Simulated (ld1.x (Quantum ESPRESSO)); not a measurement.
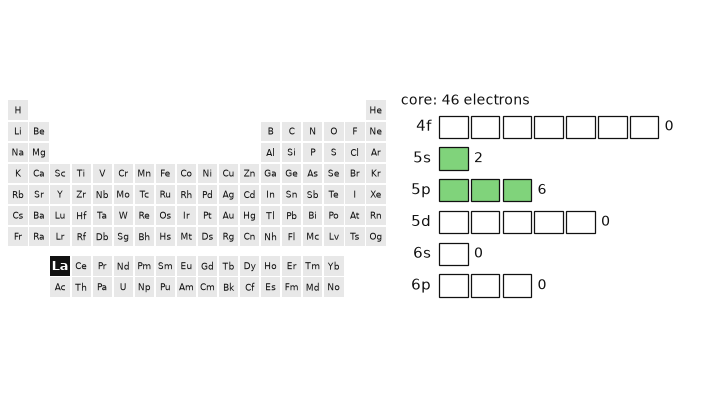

Left, the place of lanthanum in the periodic table; right, the valence shells of the reference configuration: a box for each of the 2l + 1 orbitals, shaded by the share of the shell that is filled, with the electron count at the right.

Pseudopotential generation for La (part 1 of 2)

System: lanthanum (La, Z = 57), core [Kr] 4d10, reference valence 4f0 5s2 5p6 5d0 6s0 6p0 (an ion of charge +3), valence charge 11.
Method: TM potential, LDA (PZ), scalar-relativistic, made with ld1.x (Quantum ESPRESSO) 7.5.

**Input**
```
 &input
   title='La', zed=57., rel=1, dft='PZ', iswitch=3,
   config='[Xe] 4f0 5d0 6s0 6p0',
   nld=4, rlderiv=3.90, eminld=-7.0, emaxld=5.0, deld=0.02
 /
 &inputp
   pseudotype=2, tm=.true., lloc=2,
   nlcc=.true., rcore=0.60,
   file_pseudopw='La.UPF', file_wfcaegen='ae.wfc', file_wfcncgen='nc.wfc', file_beta='beta', file_chi='chi'
 /
4
5S  1  0   2.00   0.00  1.75  1.75  0.0
5P  2  1   6.00   0.00  3.10  3.10  0.0
4F  4  3   0.00   0.00  1.15  1.15  0.0
5D  3  2   0.00   0.00  3.60  3.60  0.0
 &test
   configts(1)='4f0 5s2 5p6 5d0 6s0 6p0'
 /
```

**Input of the test run**
```
 &input
   title='La', zed=57., rel=1, dft='PZ', iswitch=2,
   config='[Xe] 4f0 5d0 6s0 6p0'
 /
 &test
   file_pseudo='La.UPF', nconf=10,
   configts(1)='4f0 5s2 5p6 5d0 6s0 6p0',
   configts(2)='4f0 5s2 5p6 5d1 6s2 6p0',
   configts(3)='4f0 5s2 5p6 5d1 6s1 6p0',
   configts(4)='4f0 5s2 5p6 5d1 6s0 6p0',
   configts(5)='4f1 5s2 5p6 5d0 6s1 6p0',
   configts(6)='4f0 5s2 5p6 5d2 6s1 6p0',
   configts(7)='4f0 5s2 5p6 5d1 6s1.5 6p0',
   configts(8)='4f0 5s2 5p6 5d1 6s1 6p1',
   configts(9)='4f0 5s2 5p6 5d1 6s2 6p0', lsdts(9)=1,
   configts(10)='4f0 5s2 5p6 5d1 6s1 6p0', lsdts(10)=1
 /
```

Hardware: 1 CPU thread, shared host.

Launched with:
```bash
ld1.x < La.in > La.out
```

**The program's output**
```
     Program LD1 v.7.5
     --------------------------- All-electron run ----------------------------

     La
     scalar relativistic calculation

     atomic number is 57.00
     dft =PZ   lsd =0 sic =0 latt =0  beta=0.20 tr2=1.0E-14
     Exchange-correlation= PZ
                           (   1   1   0   0   0   0   0)
     mesh =1253 r(mesh) = 100.17801 a.u. xmin = -7.00 dx = 0.01250
     1 Ry =  13.60569312 eV, c = 137.03599908

     n l     nl                  e(Ry)          e(Ha)          e(eV)
     1 0     1S 1( 2.00)     -2847.0285     -1423.5142    -38735.7960
     2 0     2S 1( 2.00)      -454.7621      -227.3810     -6187.3535
     2 1     2P 1( 6.00)      -407.9703      -203.9851     -5550.7185
     3 0     3S 1( 2.00)       -98.5972       -49.2986     -1341.4837
     3 1     3P 1( 6.00)       -83.6542       -41.8271     -1138.1732
     4 0     4S 1( 2.00)       -21.2584       -10.6292      -289.2349
     4 1     4P 1( 6.00)       -16.3933        -8.1967      -223.0425
     3 2     3D 1(10.00)       -62.1282       -31.0641      -845.2978
     5 0     5S 1( 2.00)        -4.5498        -2.2749       -61.9033
     5 1     5P 1( 6.00)        -3.3010        -1.6505       -44.9131
     4 2     4D 1(10.00)        -9.3516        -4.6758      -127.2346
     4 3     4F 1( 0.00)        -2.0324        -1.0162       -27.6518
     5 2     5D 1( 0.00)        -1.7264        -0.8632       -23.4889
     6 0     6S 1( 0.00)        -1.4947        -0.7474       -20.3369
     6 1     6P 1( 0.00)        -1.1571        -0.5785       -15.7425

     final scf error:  7.5E-15 reached in  23 iterations

     Etot =  -16971.070813 Ry,   -8485.535406 Ha, -230903.181449 eV

     Ekin =   17948.013001 Ry,    8974.006500 Ha,  244195.157058 eV
     Encl =  -40991.112127 Ry,  -20495.556063 Ha, -557712.492369 eV
     Eh   =    6464.036254 Ry,    3232.018127 Ha,   87947.693601 eV
     Exc  =    -392.007940 Ry,    -196.003970 Ha,   -5333.539739 eV

     normalization and overlap integrals

     s(1S/1S) =  1.000000  <r> =   0.0251  <r2> =    0.0009  r(max) =   0.0161
     s(2S/2S) =  1.000000  <r> =   0.1075  <r2> =    0.0136  r(max) =   0.0914
     s(2P/2P) =  1.000000  <r> =   0.0943  <r2> =    0.0108  r(max) =   0.0729
     s(3S/3S) =  1.000000  <r> =   0.2856  <r2> =    0.0932  r(max) =   0.2610
     s(3P/3P) =  1.000000  <r> =   0.2835  <r2> =    0.0931  r(max) =   0.2546
     s(4S/4S) =  1.000000  <r> =   0.6544  <r2> =    0.4833  r(max) =   0.6108
     s(4P/4P) =  1.000000  <r> =   0.6934  <r2> =    0.5467  r(max) =   0.6341
     s(3D/3D) =  1.000000  <r> =   0.2601  <r2> =    0.0798  r(max) =   0.2111
     s(5S/5S) =  1.000000  <r> =   1.5370  <r2> =    2.6476  r(max) =   1.3937
     s(5P/5P) =  1.000000  <r> =   1.7544  <r2> =    3.4648  r(max) =   1.5792
     s(4D/4D) =  1.000000  <r> =   0.7675  <r2> =    0.6833  r(max) =   0.6750
     s(4F/4F) =  1.000000  <r> =   1.1127  <r2> =    1.5866  r(max) =   0.7460
     s(5D/5D) =  1.000000  <r> =   2.3745  <r2> =    6.4090  r(max) =   2.0533
     s(6S/6S) =  1.000000  <r> =   3.3895  <r2> =   12.7834  r(max) =   3.1802
     s(6P/6P) =  1.000000  <r> =   3.9466  <r2> =   17.3859  r(max) =   3.6949

     ------------------------ End of All-electron run ------------------------

     --------------------- Generating NC pseudopotential ---------------------

      Generating local pot.: lloc=2, matching radius rcloc =   3.6000

      Computing core charge for nlcc:

       r > 0.60 : true rho core
       r < 0.60 : rho core = a sin(br)/r    a=  59.34  b=   3.26

      Integrated core pseudo-charge :  21.83

      Wfc   5S  rcut= 1.745  Using Troullier-Martins method

      Wfc   5P  rcut= 3.102  Using Troullier-Martins method

      Wfc   4F  rcut= 1.141  Using Troullier-Martins method

     ------------------- End of pseudopotential generation -------------------

     --------------------------- All-electron run ----------------------------

     La
     scalar relativistic calculation

     atomic number is 57.00
     dft =PZ   lsd =0 sic =0 latt =0  beta=0.20 tr2=1.0E-14
     Exchange-correlation= PZ
                           (   1   1   0   0   0   0   0)
     mesh =1253 r(mesh) = 100.17801 a.u. xmin = -7.00 dx = 0.01250
     1 Ry =  13.60569312 eV, c = 137.03599908

     n l     nl                  e(Ry)          e(Ha)          e(eV)
     1 0     1S 1( 2.00)     -2847.0285     -1423.5142    -38735.7960
     2 0     2S 1( 2.00)      -454.7621      -227.3810     -6187.3535
     2 1     2P 1( 6.00)      -407.9703      -203.9851     -5550.7185
     3 0     3S 1( 2.00)       -98.5972       -49.2986     -1341.4837
     3 1     3P 1( 6.00)       -83.6542       -41.8271     -1138.1732
     4 0     4S 1( 2.00)       -21.2584       -10.6292      -289.2349
     4 1     4P 1( 6.00)       -16.3933        -8.1967      -223.0425
     3 2     3D 1(10.00)       -62.1282       -31.0641      -845.2978
     5 0     5S 1( 2.00)        -4.5498        -2.2749       -61.9033
     5 1     5P 1( 6.00)        -3.3010        -1.6505       -44.9131
     4 2     4D 1(10.00)        -9.3516        -4.6758      -127.2346
     4 3     4F 1( 0.00)        -2.0324        -1.0162       -27.6518
     5 2     5D 1( 0.00)        -1.7264        -0.8632       -23.4889
     6 0     6S 1( 0.00)        -1.4947        -0.7474       -20.3369
     6 1     6P 1( 0.00)        -1.1571        -0.5785       -15.7425

     final scf error:  7.5E-15 reached in  23 iterations

     Etot =  -16971.070813 Ry,   -8485.535406 Ha, -230903.181449 eV

     Ekin =   17948.013001 Ry,    8974.006500 Ha,  244195.157058 eV
     Encl =  -40991.112127 Ry,  -20495.556063 Ha, -557712.492369 eV
     Eh   =    6464.036254 Ry,    3232.018127 Ha,   87947.693601 eV
     Exc  =    -392.007940 Ry,    -196.003970 Ha,   -5333.539739 eV

     normalization and overlap integrals

     s(1S/1S) =  1.000000  <r> =   0.0251  <r2> =    0.0009  r(max) =   0.0161
     s(2S/2S) =  1.000000  <r> =   0.1075  <r2> =    0.0136  r(max) =   0.0914
     s(2P/2P) =  1.000000  <r> =   0.0943  <r2> =    0.0108  r(max) =   0.0729
     s(3S/3S) =  1.000000  <r> =   0.2856  <r2> =    0.0932  r(max) =   0.2610
     s(3P/3P) =  1.000000  <r> =   0.2835  <r2> =    0.0931  r(max) =   0.2546
     s(4S/4S) =  1.000000  <r> =   0.6544  <r2> =    0.4833  r(max) =   0.6108
     s(4P/4P) =  1.000000  <r> =   0.6934  <r2> =    0.5467  r(max) =   0.6341
     s(3D/3D) =  1.000000  <r> =   0.2601  <r2> =    0.0798  r(max) =   0.2111
     s(5S/5S) =  1.000000  <r> =   1.5370  <r2> =    2.6476  r(max) =   1.3937
     s(5P/5P) =  1.000000  <r> =   1.7544  <r2> =    3.4648  r(max) =   1.5792
     s(4D/4D) =  1.000000  <r> =   0.7675  <r2> =    0.6833  r(max) =   0.6750
     s(4F/4F) =  1.000000  <r> =   1.1127  <r2> =    1.5866  r(max) =   0.7460
     s(5D/5D) =  1.000000  <r> =   2.3745  <r2> =    6.4090  r(max) =   2.0533
     s(6S/6S) =  1.000000  <r> =   3.3895  <r2> =   12.7834  r(max) =   3.1802
     s(6P/6P) =  1.000000  <r> =   3.9466  <r2> =   17.3859  r(max) =   3.6949

     ------------------------ End of All-electron run ------------------------

     Computing logarithmic derivative in   3.90875

       Warning: n=2, l=0 expected 1 nodes, found 2
       Setting wfc to zero for this iteration
       (This warning will only be printed once per wavefunction)

     Computing logarithmic derivative in   3.90875
     Computing the partial wave expansion
     R is outside the sphere for l=    0 j= 0.00
     R is outside the sphere for l=    1 j= 0.00
       no projector for channel:   2
     R is outside the sphere for l=    3 j= 0.00

     ---------------------- Testing the pseudopotential ----------------------

     La
     scalar relativistic calculation

     atomic number is 57.00   valence charge is 11.00
     dft =PZ   lsd =0 sic =0 latt =0  beta=0.20 tr2=1.0E-14
     mesh =1253 r(mesh) = 100.17801 xmin = -7.00 dx = 0.01250

     n l     nl             e AE (Ry)        e PS (Ry)    De AE-PS (Ry)
     4 3     4F   1( 0.00)       -2.03237       -2.03229       -0.00009
     1 0     5S   1( 2.00)       -4.54981       -4.54982        0.00002
     2 1     5P   1( 6.00)       -3.30105       -3.30105       -0.00000
     3 2     5D   1( 0.00)       -1.72640       -1.72640        0.00000
     2 0     6S   1( 0.00)       -1.49473       -1.49473        0.00000
     3 1     6P   1( 0.00)       -1.15705       -1.18717        0.03012  !

     eps = 2.9E-15  iter =  4

     Etot =  -16971.070813 Ry,   -8485.535406 Ha, -230903.181449 eV
     Etotps =  -120.497400 Ry,     -60.248700 Ha,   -1639.450653 eV

     Ekin =      13.684960 Ry,       6.842480 Ha,     186.193361 eV
     Encl =     -97.818572 Ry,     -48.909286 Ha,   -1330.889470 eV
     Ehrt =      34.098611 Ry,      17.049305 Ha,     463.935236 eV
     Ecxc =     -68.618035 Ry,     -34.309018 Ha,    -933.595933 eV
     (Ecc =     -58.928754 Ry,     -29.464377 Ha,    -801.766545 eV)
     Epseu=      -1.844364 Ry,      -0.922182 Ha,     -25.093847 eV

     ---------------------- End of pseudopotential test ----------------------
```

**Output of the test run (extracts)**
```
     ---------------------- Testing the pseudopotential ----------------------

     La
     scalar relativistic calculation

     atomic number is 57.00   valence charge is 11.00
     dft =PZ   lsd =0 sic =0 latt =0  beta=0.20 tr2=1.0E-14
     mesh =1253 r(mesh) = 100.17801 xmin = -7.00 dx = 0.01250

     n l     nl             e AE (Ry)        e PS (Ry)    De AE-PS (Ry)
     4 3     4F   1( 0.00)       -2.03237       -2.03229       -0.00009
     1 0     5S   1( 2.00)       -4.54981       -4.54982        0.00002
     2 1     5P   1( 6.00)       -3.30105       -3.30105       -0.00000
     3 2     5D   1( 0.00)       -1.72640       -1.72640        0.00000
     2 0     6S   1( 0.00)       -1.49473       -1.49473        0.00000
     3 1     6P   1( 0.00)       -1.15705       -1.18717        0.03012  !

     eps = 1.8E-15  iter =  4

     Etot =  -16971.070813 Ry,   -8485.535406 Ha, -230903.181449 eV
     Etotps =  -120.497401 Ry,     -60.248700 Ha,   -1639.450656 eV

     Ekin =      13.684959 Ry,       6.842480 Ha,     186.193354 eV
     Encl =     -97.818571 Ry,     -48.909286 Ha,   -1330.889463 eV
     Ehrt =      34.098611 Ry,      17.049305 Ha,     463.935231 eV
     Ecxc =     -68.618035 Ry,     -34.309018 Ha,    -933.595931 eV
     (Ecc =     -58.928754 Ry,     -29.464377 Ha,    -801.766545 eV)
     Epseu=      -1.844364 Ry,      -0.922182 Ha,     -25.093846 eV

     ---------------------- End of pseudopotential test ----------------------

     ---------------------- Testing the pseudopotential ----------------------

     La
     scalar relativistic calculation

     atomic number is 57.00   valence charge is 11.00
     dft =PZ   lsd =0 sic =0 latt =0  beta=0.20 tr2=1.0E-14
     mesh =1253 r(mesh) = 100.17801 xmin = -7.00 dx = 0.01250

     n l     nl             e AE (Ry)        e PS (Ry)    De AE-PS (Ry)
     4 3     4F   1( 0.00)       -0.33673       -0.33673        0.00000
     1 0     5S   1( 2.00)       -2.87124       -4.30802        1.43678  !
     2 1     5P   1( 6.00)       -1.65189       -3.06079        1.40890  !
     3 2     5D   1( 1.00)       -0.23578       -0.35681        0.12103  !
     2 0     6S   1( 2.00)       -0.28060       -0.28060        0.00000
     3 1     6P   1( 0.00)       -0.10394       -0.13512        0.03118  !

     eps = 8.9E-15  iter = 38

     Etot =  -16973.747311 Ry,   -8486.873655 Ha, -230939.597060 eV
     Etotps =  -121.477681 Ry,     -60.738841 Ha,   -1652.788052 eV
     dEtot_ae =      -2.676498 Ry
     dEtot_ps =      -0.980281 Ry,   Delta E=      -1.696217 Ry

     Ekin =      13.475513 Ry,       6.737756 Ha,     183.343688 eV
     Encl =    -100.496063 Ry,     -50.248031 Ha,   -1367.318587 eV
     Ehrt =      36.123024 Ry,      18.061512 Ha,     491.478783 eV
     Ecxc =     -68.742507 Ry,     -34.371253 Ha,    -935.289455 eV
     (Ecc =     -58.928754 Ry,     -29.464377 Ha,    -801.766545 eV)
     Epseu=      -1.837649 Ry,      -0.918824 Ha,     -25.002482 eV

     ---------------------- End of pseudopotential test ----------------------

     ---------------------- Testing the pseudopotential ----------------------

     La
     scalar relativistic calculation

     atomic number is 57.00   valence charge is 11.00
     dft =PZ   lsd =0 sic =0 latt =0  beta=0.20 tr2=1.0E-14
     mesh =1253 r(mesh) = 100.17801 xmin = -7.00 dx = 0.01250

     n l     nl             e AE (Ry)        e PS (Ry)    De AE-PS (Ry)
     4 3     4F   1( 0.00)       -0.77042       -0.77042        0.00000
     1 0     5S   1( 2.00)       -3.30435       -3.80910        0.50475  !
     2 1     5P   1( 6.00)       -2.08287       -2.58071        0.49785  !
     3 2     5D   1( 1.00)       -0.63874       -1.09395        0.45521  !
     2 0     6S   1( 1.00)       -0.63234       -0.63234        0.00000
     3 1     6P   1( 0.00)       -0.40842       -0.34105       -0.06737  !

     eps = 5.1E-15  iter = 30

     Etot =  -16973.294344 Ry,   -8486.647172 Ha, -230933.434124 eV
     Etotps =  -122.534475 Ry,     -61.267237 Ha,   -1667.166458 eV
     dEtot_ae =      -2.223531 Ry
     dEtot_ps =      -2.037074 Ry,   Delta E=      -0.186457 Ry

     Ekin =      14.323219 Ry,       7.161610 Ha,     194.877324 eV
     Encl =    -106.259354 Ry,     -53.129677 Ha,   -1445.732158 eV
     Ehrt =      40.405150 Ry,      20.202575 Ha,     549.740069 eV
     Ecxc =     -69.219977 Ry,     -34.609988 Ha,    -941.785764 eV
     (Ecc =     -58.928754 Ry,     -29.464377 Ha,    -801.766545 eV)
     Epseu=      -1.783513 Ry,      -0.891756 Ha,     -24.265929 eV

     ---------------------- End of pseudopotential test ----------------------

     ---------------------- Testing the pseudopotential ----------------------

     La
     scalar relativistic calculation

     atomic number is 57.00   valence charge is 11.00
     dft =PZ   lsd =0 sic =0 latt =0  beta=0.20 tr2=1.0E-14
     mesh =1253 r(mesh) = 100.17801 xmin = -7.00 dx = 0.01250

     n l     nl             e AE (Ry)        e PS (Ry)    De AE-PS (Ry)
     4 3     4F   1( 0.00)       -1.27271       -1.28551        0.01281  !
     1 0     5S   1( 2.00)       -3.80471       -3.80910        0.00438
     2 1     5P   1( 6.00)       -2.57831       -2.58071        0.00240
     3 2     5D   1( 1.00)       -1.09270       -1.09395        0.00125
     2 0     6S   1( 0.00)       -1.00601       -1.00601        0.00000
     3 1     6P   1( 0.00)       -0.73148       -0.74675        0.01527  !

     eps = 3.2E-15  iter = 12

     Etot =  -16972.474675 Ry,   -8486.237338 Ha, -230922.281970 eV
     Etotps =  -121.902138 Ry,     -60.951069 Ha,   -1658.563074 eV
     dEtot_ae =      -1.403862 Ry
     dEtot_ps =      -1.404737 Ry,   Delta E=       0.000874 Ry

     Ekin =      14.955556 Ry,       7.477778 Ha,     203.480704 eV
     Encl =    -106.259354 Ry,     -53.129677 Ha,   -1445.732158 eV
     Ehrt =      40.405150 Ry,      20.202575 Ha,     549.740070 eV
     Ecxc =     -69.219977 Ry,     -34.609988 Ha,    -941.785765 eV
     (Ecc =     -58.928754 Ry,     -29.464377 Ha,    -801.766545 eV)
     Epseu=      -1.783513 Ry,      -0.891756 Ha,     -24.265926 eV

     ---------------------- End of pseudopotential test ----------------------

     ---------------------- Testing the pseudopotential ----------------------

     La
     scalar relativistic calculation

     atomic number is 57.00   valence charge is 11.00
     dft =PZ   lsd =0 sic =0 latt =0  beta=0.20 tr2=1.0E-14
     mesh =1253 r(mesh) = 100.17801 xmin = -7.00 dx = 0.01250

     n l     nl             e AE (Ry)        e PS (Ry)    De AE-PS (Ry)
     4 3     4F   1( 1.00)       -0.40650       -0.15508       -0.25143  !
     1 0     5S   1( 2.00)       -3.06377       -4.54982        1.48605  !
     2 1     5P   1( 6.00)       -1.89119       -3.30105        1.40985  !
     3 2     5D   1( 0.00)       -0.54959       -0.71447        0.16488  !
     2 0     6S   1( 1.00)       -0.59174       -0.59174        0.00000
     3 1     6P   1( 0.00)       -0.38447       -0.38075       -0.00372

     eps = 9.5E-15  iter = 56

     Etot =  -16973.281940 Ry,   -8486.640970 Ha, -230933.265371 eV
     Etotps =  -121.244216 Ry,     -60.622108 Ha,   -1649.611602 eV
     dEtot_ae =      -2.211127 Ry
     dEtot_ps =      -0.746816 Ry,   Delta E=      -1.464312 Ry

     Ekin =      12.938143 Ry,       6.469072 Ha,     176.032410 eV
     Encl =     -97.818572 Ry,     -48.909286 Ha,   -1330.889470 eV
     Ehrt =      34.098611 Ry,      17.049305 Ha,     463.935236 eV
     Ecxc =     -68.618035 Ry,     -34.309018 Ha,    -933.595933 eV
     (Ecc =     -58.928754 Ry,     -29.464377 Ha,    -801.766545 eV)
     Epseu=      -1.844364 Ry,      -0.922182 Ha,     -25.093844 eV

     ---------------------- End of pseudopotential test ----------------------

     ---------------------- Testing the pseudopotential ----------------------

     La
     scalar relativistic calculation

     atomic number is 57.00   valence charge is 11.00
     dft =PZ   lsd =0 sic =0 latt =0  beta=0.20 tr2=1.0E-14
     mesh =1253 r(mesh) = 100.17801 xmin = -7.00 dx = 0.01250

     n l     nl             e AE (Ry)        e PS (Ry)    De AE-PS (Ry)
     4 3     4F   1( 0.00)       -0.22185       -0.22185        0.00000
     1 0     5S   1( 2.00)       -2.75740       -3.16495        0.40755  !
     2 1     5P   1( 6.00)       -1.54586       -1.95033        0.40447  !
     3 2     5D   1( 2.00)       -0.16763       -0.54213        0.37451  !
     2 0     6S   1( 1.00)       -0.24316       -0.24316        0.00000
     3 1     6P   1( 0.00)       -0.08359       -0.10866        0.02508  !

     eps = 5.3E-15  iter = 26

     Etot =  -16973.686472 Ry,   -8486.843236 Ha, -230938.769307 eV
     Etotps =  -122.955155 Ry,     -61.477578 Ha,   -1672.890107 eV
     dEtot_ae =      -2.615659 Ry
     dEtot_ps =      -2.457754 Ry,   Delta E=      -0.157905 Ry

     Ekin =      15.587409 Ry,       7.793704 Ha,     212.077503 eV
     Encl =    -113.527185 Ry,     -56.763593 Ha,   -1544.616041 eV
     Ehrt =      46.457976 Ry,      23.228988 Ha,     632.092966 eV
     Ecxc =     -69.721381 Ry,     -34.860690 Ha,    -948.607712 eV
     (Ecc =     -58.928754 Ry,     -29.464377 Ha,    -801.766545 eV)
     Epseu=      -1.751974 Ry,      -0.875987 Ha,     -23.836822 eV

     ---------------------- End of pseudopotential test ----------------------
```

(Continued in part 2.) Outcome of the run: generated, with a ghost state; ld1.x warns of wrong node counts.

The run behind this took 3.2 s (wall time) on one thread (processor not recorded).
